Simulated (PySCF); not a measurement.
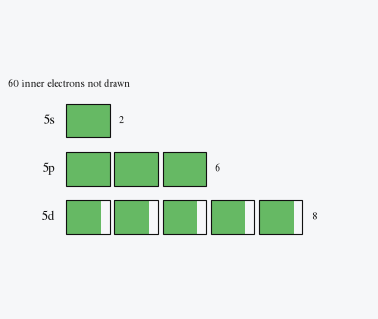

Figure 1. The outer shells of the nominal configuration: a box for each of the 2l + 1 orbitals, shaded by the share of the shell that is filled, with the electron count at the right.

# Pt²⁺: atomic calculation

- system: Pt²⁺, configuration 1s2 2s2 2p6 3s2 3p6 3d10 4s2 4p6 4d10 4f14 5s2 5p6 5d8, multiplicity 3.
- method: unrestricted TPSS, jorge-DZP-DKH, spin-free X2C-1e, Gaussian nucleus (PySCF)

**Key numbers**

- outcome: converged
- total energy: −18385.0167 hartree
- ⟨S²⟩: 2.001
- ⟨L²⟩: 12.00
- SCF iterations: 5
- hardware: 1 thread of Arm Neoverse N1, 77 GiB of memory available, shared host
- wall time: 6.1 s

**Input**
```python
from pyscf import gto, scf, dft, mp, cc
import basis_set_exchange as bse
mol = gto.M(atom="Pt 0 0 0", charge=2, spin=2, symmetry="D2h",
            basis=gto.basis.parse(bse.get_basis("jorge-DZP-DKH", elements=["Pt"], fmt="nwchem", header=False)),
            nucmod="G")
mf = dft.UKS(mol, xc="TPSS").sfx2c1e()
mf.irrep_nelec = {'Ag': (11, 9), 'B1g': (3, 3), 'B2g': (3, 3), 'B3g': (3, 3), 'Au': (1, 1), 'B1u': (6, 6), 'B2u': (6, 6), 'B3u': (6, 6)}
mf.kernel()
```

The script is an equivalent of what the driver set up; the driver started from orbitals of its own, so the log can be shorter than this script's would be, and it computed the properties (radii, ⟨L²⟩, response) afterwards. It held the occupations shell by shell, which the script's counts by irreducible representation don't always enforce.

The run was one of a batch that the task file lists, launched with:
```bash
OMP_NUM_THREADS=1 python <driver script> TASK.json OUT
```

**Output (extracts)**
```
damping factor = 0
level_shift factor = 0
DIIS = <class 'pyscf.scf.diis.CDIIS'>
diis_start_cycle = 1
diis_space = 10
diis_damp = 0
SCF conv_tol = 1e-09
SCF conv_tol_grad = None
number electrons alpha = 39  beta = 37
XC functionals = TPSS
    J. Tao, J. P. Perdew, V. N. Staroverov, and G. E. Scuseria.,  Phys. Rev. Lett. 91, 146401 (2003)
    J. P. Perdew, J. Tao, V. N. Staroverov, and G. E. Scuseria.,  J. Chem. Phys. 120, 6898 (2004)
    J. Tao, J. P. Perdew, V. N. Staroverov, and G. E. Scuseria.,  Phys. Rev. Lett. 91, 146401 (2003)
    J. P. Perdew, J. Tao, V. N. Staroverov, and G. E. Scuseria.,  J. Chem. Phys. 120, 6898 (2004)
cycle= 1 E= -18385.0161624  delta_E= -0.0171  |g|= 0.0658  |ddm|= 0.249
cycle= 2 E= -18385.0164461229  delta_E= -0.000284  |g|= 0.0375  |ddm|= 0.0617
cycle= 3 E= -18385.0166749633  delta_E= -0.000229  |g|= 0.00317  |ddm|= 0.0281
cycle= 4 E= -18385.0166775295  delta_E= -2.57e-06  |g|= 2.94e-05  |ddm|= 0.00268
cycle= 5 E= -18385.0166775298  delta_E= -3.13e-10  |g|= 1.42e-06  |ddm|= 2.8e-05
converged SCF energy = -18385.0166775298  <S^2> = 2.0005067  2S+1 = 3.0003378
```

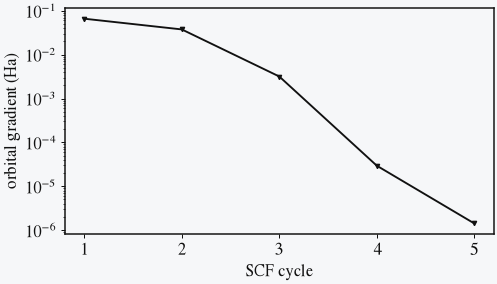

Figure 2. Convergence: orbital gradient against the SCF cycle. The residual falls at every step. It goes from 0.066 to 1.4×10⁻⁶ in 5 steps.

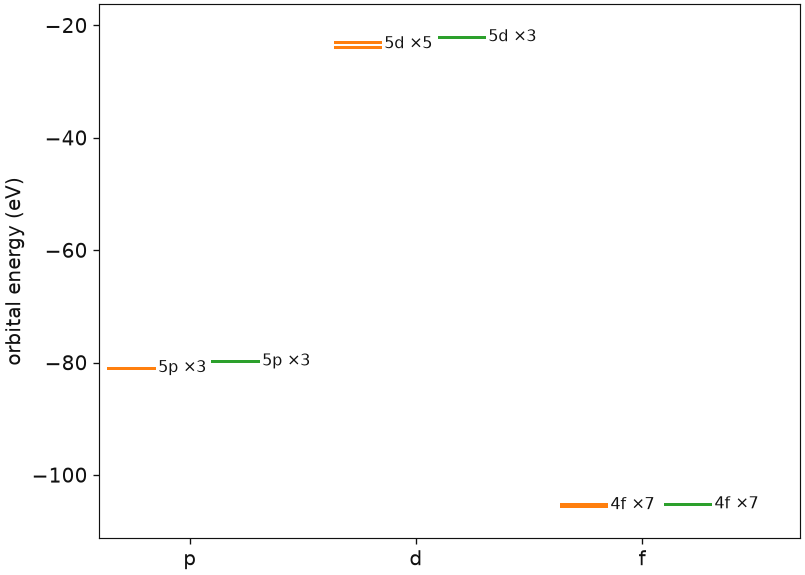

Figure 3. Orbital energies of the mean field, from the top down to −105.4 eV, by angular momentum, α spin at the left of each column and β at the right; ×n counts the orbitals under one label. The highest filled orbital is 5d β at −22.1 eV, the lowest empty one s α at −21.9 eV.
